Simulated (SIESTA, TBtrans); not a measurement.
# Green-function transport: 2 layers of ZrN(001) between Ta(100) leads (relaxed at zero bias, lead layers held), first of a series, part 3 of 4

Aim: the trend of the conductance over a series that starts from 2 layers of ZrN(001) between Ta(100) leads (relaxed at zero bias, lead layers held). The current runs along the third cell vector; the first and last atoms are layers of the leads.

SIESTA 5.4.2 and TBtrans 5.4.2; PBE, numerical atomic orbitals (DZP), PseudoDojo norm-conserving files converted to PSML; Green functions with half-infinite leads (the session's first sound run).

So far, conductance (G₀): step 5 (transmission at zero bias, 16 atoms, case layers 2) 0.457. Also open channels of the lead: step 5 2.56.

### 6. Self-consistent junction, 0 V, 19 atoms, case layers 3

This step: PBE, numerical atomic orbitals (DZP), PseudoDojo norm-conserving files converted to PSML; periodic run of the junction (SIESTA 5.4.2).

System of this step: 3 layers of ZrN(001) between Ta(100) leads as built, then relaxed. The cell holds 19 atoms: 13 Ta, 3 N and 3 Zr. Cell: a = 3.320 Å, b = 3.320 Å, c = 28.800 Å, α = 90.0°, β = 90.0°, γ = 90.0°. Regions: left electrode layer, 4 atoms (4 Ta); scattering region, 11 atoms (5 Ta, 3 N and 3 Zr); right electrode layer, 4 atoms (4 Ta). The structure's axis is c.

Changed here: layers 3.

File DEV.fdf:

```
SystemLabel DEV
NumberOfAtoms 19
NumberOfSpecies 3
%block ChemicalSpeciesLabel
  1 73 Ta
  2 7 N
  3 40 Zr
%endblock ChemicalSpeciesLabel
LatticeConstant 1.0 Ang
%block LatticeVectors
  3.320000 0.000000 0.000000
  0.000000 3.320000 0.000000
  0.000000 0.000000 28.800000
%endblock LatticeVectors
AtomicCoordinatesFormat Ang
%block AtomicCoordinatesAndAtomicSpecies
  0.000000 0.000000 0.830000 1
  1.660000 1.660000 2.490000 1
  0.000000 0.000000 4.150000 1
  1.660000 1.660000 5.810000 1
  -0.000000 -0.000000 7.518434 1
  1.660000 1.660000 9.110483 1
  1.660000 1.660000 11.322604 2
  -0.000000 -0.000000 11.175413 3
  0.000000 0.000000 13.569093 2
  1.660000 1.660000 13.568888 3
  1.660000 1.660000 15.815891 2
  -0.000000 -0.000000 15.962938 3
  1.660000 1.660000 18.023532 1
  -0.000000 0.000000 19.603149 1
  1.660000 1.660000 21.282455 1
  0.000000 0.000000 22.990000 1
  1.660000 1.660000 24.650000 1
  0.000000 0.000000 26.310000 1
  1.660000 1.660000 27.970000 1
%endblock AtomicCoordinatesAndAtomicSpecies
XC.Functional GGA
XC.Authors PBE
PAO.BasisSize DZP
PAO.EnergyShift 0.01 Ry
PAO.SplitNorm 0.15
Mesh.Cutoff 300 Ry
ElectronicTemperature 300 K
Spin non-polarized
MaxSCFIterations 200
SCF.MustConverge true
SCF.DM.Tolerance 0.0001
SCF.H.Tolerance 0.001 eV
SCF.Mixer.Method Pulay
SCF.Mixer.Weight 0.05
SCF.Mixer.History 10
WriteMullikenPop 1
%block kgrid.MonkhorstPack
  8 0 0 0.0
  0 8 0 0.0
  0 0 2 0.0
%endblock kgrid.MonkhorstPack
%block TS.Elecs
  Left
  Right
%endblock TS.Elecs
%block TS.Elec.Left
  HS ELEC.TSHS
  DM-init bulk
  chemical-potential Left
  semi-inf-direction -A3
  electrode-position 1
  bulk true
  Eta 0.0001 eV
  Out-of-core true
  tbt.Out-of-core false
%endblock TS.Elec.Left
%block TS.Elec.Right
  HS ELEC.TSHS
  DM-init bulk
  chemical-potential Right
  semi-inf-direction +A3
  electrode-position end -1
  bulk true
  Eta 0.0001 eV
  Out-of-core true
  tbt.Out-of-core false
%endblock TS.Elec.Right
%block TS.ChemPots
  Left
  Right
%endblock TS.ChemPots
%block TS.ChemPot.Left
  mu V/2
  contour.eq
    begin
      C-Left
      T-Left
    end
%endblock TS.ChemPot.Left
%block TS.Contour.C-Left
  part circle
  from -90.0 eV + V/2 to -10 kT + V/2
  points 40
  method g-legendre
%endblock TS.Contour.C-Left
%block TS.Contour.T-Left
  part tail
  from prev to inf
  points 10
  method g-fermi
%endblock TS.Contour.T-Left
%block TS.ChemPot.Right
  mu -V/2
  contour.eq
    begin
      C-Right
      T-Right
    end
%endblock TS.ChemPot.Right
%block TS.Contour.C-Right
  part circle
  from -90.0 eV - V/2 to -10 kT - V/2
  points 40
  method g-legendre
%endblock TS.Contour.C-Right
%block TS.Contour.T-Right
  part tail
  from prev to inf
  points 10
  method g-fermi
%endblock TS.Contour.T-Right
TS.Elecs.Neglect.Principal true
TS.Contours.Eq.Pole 2.5 eV
%block TS.Contours.nEq
  neq
%endblock TS.Contours.nEq
%block TS.Contour.nEq.neq
  part line
  from -|V|/2 - 5 kT to |V|/2 + 5 kT
  delta 0.02 eV
  method mid-rule
%endblock TS.Contour.nEq.neq
Diag.ParallelOverK true
SaveElectrostaticPotential true
DM.UseSaveDM true
SolutionMethod diagon
TS.HS.Save true
```

Launch:

```bash
$ OMP_NUM_THREADS=1 mpirun -n 8 siesta DEV.fdf > s1.scf0.out
```

The log of the run:

```text
[...]
initatomlists: Number of atoms, orbitals, and projectors:     19   343   494
siesta: k-grid: Number of k-points = 77
Attempting to read DM from file... Failed...
InitMesh: MESH = 36 x 36 x 320 = 414720
[...]
iscf     Eharris(eV)        E_KS(eV)     FreeEng(eV)     dDmax    Ef(eV) dHmax(eV)
[...]
scf:   30   -28007.104731   -28007.104733   -28007.155257  0.000074 -3.824916  0.001443
   scf:   31   -28007.104732   -28007.104733   -28007.155257  0.000028 -3.824954  0.001480
   scf:   32   -28007.104732   -28007.104732   -28007.155257  0.000029 -3.824988  0.001054
   scf:   33   -28007.104733   -28007.104732   -28007.155257  0.000055 -3.825086  0.000305
[...]
SCF Convergence by DM+H criterion
max |DM_out - DM_in|         :     0.0000549916
max |H_out - H_in|      (eV) :     0.0003052774
SCF cycle converged after 33 iterations
siesta:         Total =  -28007.104732
siesta:         Fermi =      -3.825086
Job completed
```

Run time: 2.3 min. Hardware: 8 MPI ranks of Arm Neoverse N1, shared host; peak memory 2.1 GiB.

This step gave:

- free energy: -28007.1553 eV
- Fermi energy: -3.825 eV
- orbitals: 343
- lead step: 0.001851 eV

The potential energy less E_F, planar mean oscillates, so the rows of the table below give means over windows of 1.71 Å about each position, cut where the curve ends. Its first 14 maxima inside the range that stand out by 2 % of the span (Å: eV): 1.6: -7.01, 3.3: -6.95, 5.0: -7.01, 6.7: -6.25, 8.3: -8.12, 10.2: -3.10, 12.4: -1.58, 14.8: -1.54, 17.0: -3.10, 18.8: -8.28, 20.4: -6.67, 22.1: -6.29, 23.9: -6.98, 25.5: -6.95. Its first 14 minima: 0.8: -20.3, 2.5: -20.3, 4.1: -20.3, 5.8: -20.2, 7.6: -20.1, 9.1: -20.4, 11.2: -28.3, 13.6: -28.8, 15.9: -28.4, 18.0: -20.3, 19.6: -20.2, 21.2: -20.2, 22.9: -20.2, 24.7: -20.3.

Electrostatic, planar mean. Table of potential energy less E_F, planar mean by z; means over each step:

| z (Å) | potential energy less E_F, planar mean (eV) |
| --- | --- |
| 0.85 | -13.2 |
| 2.56 | -13.2 |
| 4.28 | -13.3 |
| 5.98 | -13.0 |
| 7.70 | -13.5 |
| 9.41 | -12.0 |
| 11.12 | -16.2 |
| 12.82 | -11.0 |
| 14.54 | -8.43 |
| 16.25 | -15.6 |
| 17.96 | -12.8 |
| 19.66 | -13.3 |
| 21.38 | -13.1 |
| 23.09 | -13.1 |
| 24.79 | -13.2 |
| 26.50 | -13.2 |
| 28.21 | -14.7 |

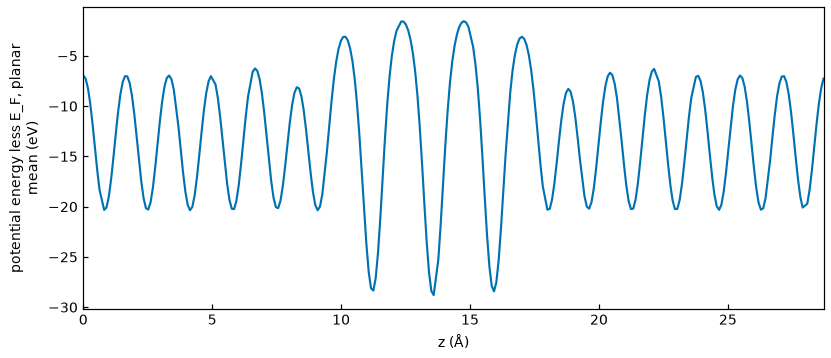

Potential energy less E_F, planar mean against z.

Counted from each run's Fermi level, the end layer's on-site energies lie 0.0019 eV from those of the bulk electrode, a small step on average.

### 7. Transmission at zero bias, 19 atoms, case layers 3

This step: PBE, numerical atomic orbitals (DZP), PseudoDojo norm-conserving files converted to PSML; Hamiltonian of the periodic cell between leads' self-energies (TBtrans 5.4.2).

File TBT.fdf:

```
TS.Voltage 0 eV
TBT.HS DEV.TSHS
%block TBT.k
  16 0 0 0.0
  0 16 0 0.0
  0 0 1 0.0
%endblock TBT.k
%block TBT.Contour.line
  from -1.02 eV to 1.02 eV
  delta 0.04 eV
  method mid-rule
%endblock TBT.Contour.line
TBT.T.Bulk true
TBT.DOS.Gf true
TBT.T.Eig 0
TBT.Elecs.Eta 0.0001 eV
%include DEV.fdf
```

Launch:

```bash
$ OMP_NUM_THREADS=1 mpirun -n 8 tbtrans TBT.fdf > s1.tbt0.out
```

The log of the run:

```text
[set-up: chosen lines alone; mixer, timer, moment and ruler lines and repeats of a warning are left out throughout]
                           *  WELCOME TO TBtrans  *
reinit: Reading from file TBT.fdf
reinit: System Label: DEV
tbt: Number of transport k-points = 130
tbt: Electronic temperature (reference)             =  300.0000 K
tbt: No applied bias
tbt:           >> Electrodes <<
tbt: >> Left
tbt:   Chemical shift                               =    0.000000 eV
tbt:   Electronic temperature                       =  300.000000 K
[...]
tbt:   Chemical shift                               =    0.000000 eV
tbt:   Electronic temperature                       =  300.000000 K
tbt:   Electrode self-energy imaginary Eta          =  0.1000E-03 eV
ts:              >> TBtrans contour <<
 Left principal cell is perfect!
 Right principal cell is perfect!
Region (11): [A]-device
  [ 5 -- 15 ]
  [ 1 -- 4 ]
  [ 16 -- 19 ]
  [ 12 -- 15 ]
Region (3): [TRI] device region
tbt: [memory] sum of electrode and sparse: 11.898 MB
tbt: Estimated file size of DEV.TBT.nc: 8.760 MB
[...]
Currents (ensure entire Fermi function window):
Left -> Right, V [V] / I [A]:  0.00000     V /  0.00000     A
Left -> Right, V [V] / P [W]:  0.00000     V /  0.00000     W
```

The job ended after 84 s (8 MPI ranks; peak memory 0.44 GiB).

One spin. Transmission against energy, zero at the Fermi level:

| energy (eV) | transmission |
| --- | --- |
| -1.000 | 0.397 |
| -0.800 | 0.497 |
| -0.600 | 0.566 |
| -0.400 | 0.651 |
| -0.360 | 0.667 |
| -0.200 | 0.559 |
| 0.000 | 0.410 |
| 0.200 | 0.334 |
| 0.400 | 0.256 |
| 0.600 | 0.116 |
| 0.800 | 0.0660 |
| 1.000 | 0.0889 |

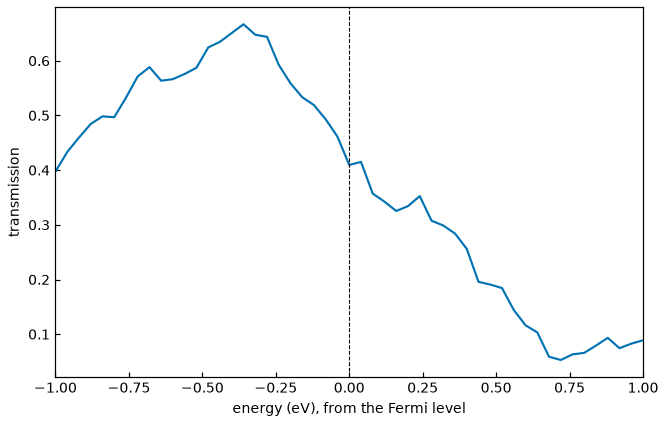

Transmission, plotted against energy.

The conductance is 0.425 G0, 6.9 % under that of the case layers 2. The layers next to the electrodes carry up to 6.7 times the density of states of their neighbours, as a mean over the energy window, which a clean join to the bulk electrodes would not give, so these densities of states aren't the junction's own. In two junctions of this kind that were run again with their own Hamiltonian in the electrode layers, the excess vanished and the conductance moved by 4 and 5 % (one of them with a smaller broadening too); single k-points can move more. Per area that is a resistance of 0.00334 Ω µm², or 2.79 fΩ m² once the contact resistance of the lead's 2.557 channels (thermal mean) is taken off.

### 8. Transmission at zero bias, 20 atoms, case layers 4

System of this step: 4 layers of ZrN(001) between Ta(100) leads as built, then relaxed. The cell holds 20 atoms: 12 Ta, 4 N and 4 Zr. Its edges and angles: a = 3.320 Å, b = 3.320 Å, c = 29.380 Å, α = 90.0°, β = 90.0°, γ = 90.0°. Regions: left electrode layer, 4 atoms (4 Ta); scattering region, 12 atoms (4 Ta, 4 N and 4 Zr); right electrode layer, 4 atoms (4 Ta). The structure's axis is c.

Changed here: layers 4. The self-consistent run for this step, of the same form as before, is left out; it ended after 29 cycles.

TBT.fdf is that of step 7.

Launch:

```bash
$ OMP_NUM_THREADS=1 mpirun -n 8 tbtrans TBT.fdf > s2.tbt0.out
```

The log of the run:

```text
[set-up: chosen lines alone; mixer, timer, moment and ruler lines and repeats of a warning are left out throughout]
                           *  WELCOME TO TBtrans  *
reinit: Reading from file TBT.fdf
reinit: System Label: DEV
tbt: Number of transport k-points = 130
tbt: Electronic temperature (reference)             =  300.0000 K
tbt: No applied bias
tbt:           >> Electrodes <<
tbt: >> Left
tbt:   Chemical shift                               =    0.000000 eV
tbt:   Electronic temperature                       =  300.000000 K
[...]
tbt:   Chemical shift                               =    0.000000 eV
tbt:   Electronic temperature                       =  300.000000 K
tbt:   Electrode self-energy imaginary Eta          =  0.1000E-03 eV
ts:              >> TBtrans contour <<
 Left principal cell is perfect!
 Right principal cell is perfect!
Region (12): [A]-device
  [ 5 -- 16 ]
  [ 1 -- 4 ]
  [ 17 -- 20 ]
  [ 12 -- 16 ]
Region (3): [TRI] device region
tbt: [memory] sum of electrode and sparse: 11.852 MB
tbt: Estimated file size of DEV.TBT.nc: 9.089 MB
[...]
Currents (ensure entire Fermi function window):
Left -> Right, V [V] / I [A]:  0.00000     V /  0.00000     A
Left -> Right, V [V] / P [W]:  0.00000     V /  0.00000     W
```

The job ended after 86 s (8 MPI ranks; peak memory 0.39 GiB).

One spin. Table of transmission by energy, zero at the Fermi level:

| energy (eV) | transmission |
| --- | --- |
| -1.000 | 0.363 |
| -0.880 | 0.446 |
| -0.800 | 0.409 |
| -0.600 | 0.422 |
| -0.520 | 0.480 |
| -0.400 | 0.471 |
| -0.200 | 0.391 |
| 0.000 | 0.284 |
| 0.200 | 0.240 |
| 0.400 | 0.213 |
| 0.600 | 0.103 |
| 0.800 | 0.0539 |
| 1.000 | 0.122 |

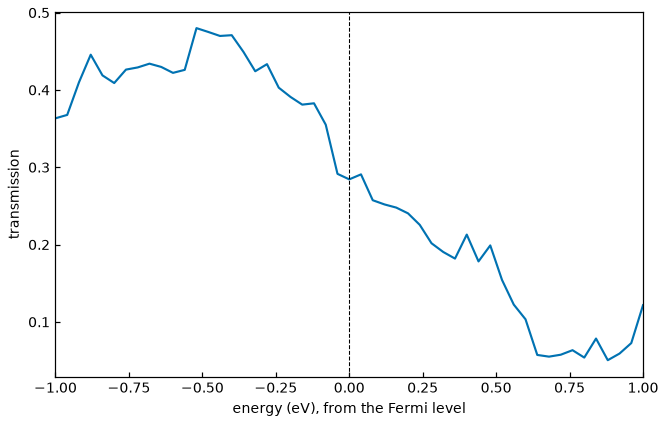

Transmission, plotted against energy.

The conductance is 0.292 G0, 0.64 times that of the case layers 2. Per area that is a resistance of 0.00487 Ω µm², or 4.32 fΩ m² once the contact resistance of the lead's 2.557 channels (thermal mean) is taken off.

### 9. T(E) at 0 V, 23 atoms, case layers 5

System of this step: 5 layers of ZrN(001) between Ta(100) leads as built, then relaxed. The cell holds 23 atoms: 13 Ta, 5 N and 5 Zr. Cell: a = 3.320 Å, b = 3.320 Å, c = 33.280 Å, α = 90.0°, β = 90.0°, γ = 90.0°. Regions: left electrode layer, 4 atoms (4 Ta); scattering region, 15 atoms (5 Ta, 5 N and 5 Zr); right electrode layer, 4 atoms (4 Ta). The structure's axis is c.

Changed here: layers 5. The self-consistent run for this step, of the same form as before, is left out; it ended after 32 cycles.

TBT.fdf is that of step 8.

Launch:

```bash
$ OMP_NUM_THREADS=1 mpirun -n 8 tbtrans TBT.fdf > s3.tbt0.out
```

The log of the run:

```text
[set-up: chosen lines alone; mixer, timer, moment and ruler lines and repeats of a warning are left out throughout]
                           *  WELCOME TO TBtrans  *
reinit: Reading from file TBT.fdf
reinit: System Label: DEV
tbt: Number of transport k-points = 130
tbt: Electronic temperature (reference)             =  300.0000 K
tbt: No applied bias
tbt:           >> Electrodes <<
tbt: >> Left
tbt:   Chemical shift                               =    0.000000 eV
tbt:   Electronic temperature                       =  300.000000 K
[...]
tbt:   Chemical shift                               =    0.000000 eV
tbt:   Electronic temperature                       =  300.000000 K
tbt:   Electrode self-energy imaginary Eta          =  0.1000E-03 eV
ts:              >> TBtrans contour <<
 Left principal cell is perfect!
 Right principal cell is perfect!
Region (15): [A]-device
  [ 5 -- 19 ]
  [ 1 -- 4 ]
  [ 20 -- 23 ]
  [ 16 -- 19 ]
Region (3): [TRI] device region
tbt: [memory] sum of electrode and sparse: 13.233 MB
tbt: Estimated file size of DEV.TBT.nc: 10.379 MB
[...]
Currents (ensure entire Fermi function window):
Left -> Right, V [V] / I [A]:  0.00000     V /  0.00000     A
Left -> Right, V [V] / P [W]:  0.00000     V /  0.00000     W
```

Run time: 91 s. Hardware: 8 MPI ranks; peak memory 0.41 GiB.

One spin. The transmission by energy, zero at the Fermi level:

| energy (eV) | transmission |
| --- | --- |
| -1.000 | 0.349 |
| -0.960 | 0.374 |
| -0.800 | 0.331 |
| -0.600 | 0.381 |
| -0.560 | 0.386 |
| -0.400 | 0.339 |
| -0.200 | 0.265 |
| 0.000 | 0.262 |
| 0.200 | 0.248 |
| 0.360 | 0.313 |
| 0.400 | 0.311 |
| 0.600 | 0.137 |
| 0.800 | 0.0493 |
| 0.960 | 0.0838 |
| 1.000 | 0.0717 |

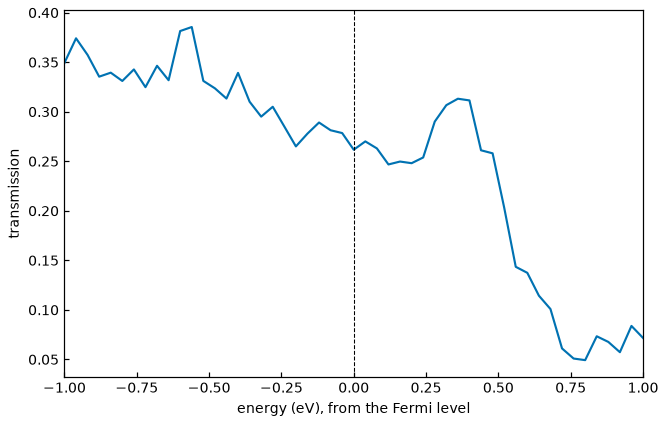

Transmission, plotted against energy.

The conductance is 0.269 G0, 0.59 times that of the case layers 2. The layers next to the electrodes carry up to 3.7 times the density of states of their neighbours, as a mean over the energy window, which a clean join to the bulk electrodes would not give, so these densities of states aren't the junction's own. In two junctions of this kind that were run again with their own Hamiltonian in the electrode layers, the excess vanished and the conductance moved by 4 and 5 % (one of them with a smaller broadening too); single k-points can move more. Per area that is a resistance of 0.00529 Ω µm², or 4.73 fΩ m² once the contact resistance of the lead's 2.557 channels (thermal mean) is taken off.

### 10. Transmission at zero bias, 24 atoms, case layers 6

System of this step: 6 layers of ZrN(001) between Ta(100) leads as built, then relaxed. The cell holds 24 atoms: 12 Ta, 6 N and 6 Zr. Its edges and angles: a = 3.320 Å, b = 3.320 Å, c = 33.860 Å, α = 90.0°, β = 90.0°, γ = 90.0°. Regions: left electrode layer, 4 atoms (4 Ta); scattering region, 16 atoms (4 Ta, 6 N and 6 Zr); right electrode layer, 4 atoms (4 Ta). The structure's axis is c.

Changed here: layers 6. The self-consistent run for this step, of the same form as before, is left out; it ended after 28 cycles.

TBT.fdf is that of step 9.

Launch:

```bash
$ OMP_NUM_THREADS=1 mpirun -n 8 tbtrans TBT.fdf > s4.tbt0.out
```

The log of the run:

```text
[set-up: chosen lines alone; mixer, timer, moment and ruler lines and repeats of a warning are left out throughout]
                           *  WELCOME TO TBtrans  *
reinit: Reading from file TBT.fdf
reinit: System Label: DEV
tbt: Number of transport k-points = 130
tbt: Electronic temperature (reference)             =  300.0000 K
tbt: No applied bias
tbt:           >> Electrodes <<
tbt: >> Left
tbt:   Chemical shift                               =    0.000000 eV
tbt:   Electronic temperature                       =  300.000000 K
[...]
tbt:   Chemical shift                               =    0.000000 eV
tbt:   Electronic temperature                       =  300.000000 K
tbt:   Electrode self-energy imaginary Eta          =  0.1000E-03 eV
ts:              >> TBtrans contour <<
 Left principal cell is perfect!
 Right principal cell is perfect!
Region (16): [A]-device
  [ 5 -- 20 ]
  [ 1 -- 4 ]
  [ 21 -- 24 ]
  [ 16 -- 20 ]
Region (3): [TRI] device region
tbt: [memory] sum of electrode and sparse: 13.322 MB
tbt: Estimated file size of DEV.TBT.nc: 10.708 MB
[...]
Currents (ensure entire Fermi function window):
Left -> Right, V [V] / I [A]:  0.00000     V /  0.00000     A
Left -> Right, V [V] / P [W]:  0.00000     V /  0.00000     W
```

Elapsed: 94 s, on 8 MPI ranks; peak memory 0.41 GiB.

One spin. The transmission by energy, zero at the Fermi level:

| energy (eV) | transmission |
| --- | --- |
| -1.000 | 0.340 |
| -0.880 | 0.432 |
| -0.760 | 0.429 |
| -0.640 | 0.488 |
| -0.560 | 0.501 |
| -0.520 | 0.475 |
| -0.400 | 0.416 |
| -0.280 | 0.375 |
| -0.160 | 0.316 |
| -0.040 | 0.312 |
| 0.000 | 0.250 |
| 0.040 | 0.202 |
| 0.160 | 0.203 |
| 0.280 | 0.179 |
| 0.400 | 0.157 |
| 0.520 | 0.176 |
| 0.640 | 0.0884 |
| 0.760 | 0.0387 |
| 0.880 | 0.0426 |
| 0.960 | 0.0996 |
| 1.000 | 0.0832 |

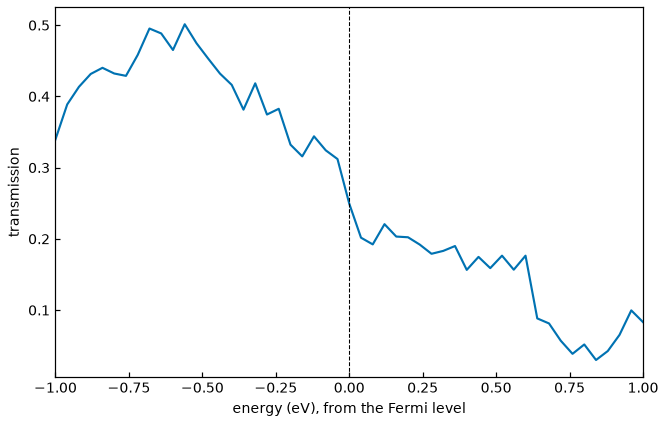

Transmission against energy.

The conductance is 0.255 G0, 0.56 times that of the case layers 2. Per area that is a resistance of 0.00558 Ω µm², or 5.03 fΩ m² once the contact resistance of the lead's 2.557 channels (thermal mean) is taken off.

[end of part 3 of 4]

[Logs are printed without paths, hosts, clocks, repeated set-up lines and the standing remarks that a program may print on its own settings, such as how far it seeks lower states.]

[Hosts, paths, dates, database ids (printed as entryN), source tags and the programs' standing remarks are cut or masked in the printed files.]

[The hand estimate by Mott's formula is printed only where it lies within 25 % of the full integral.]
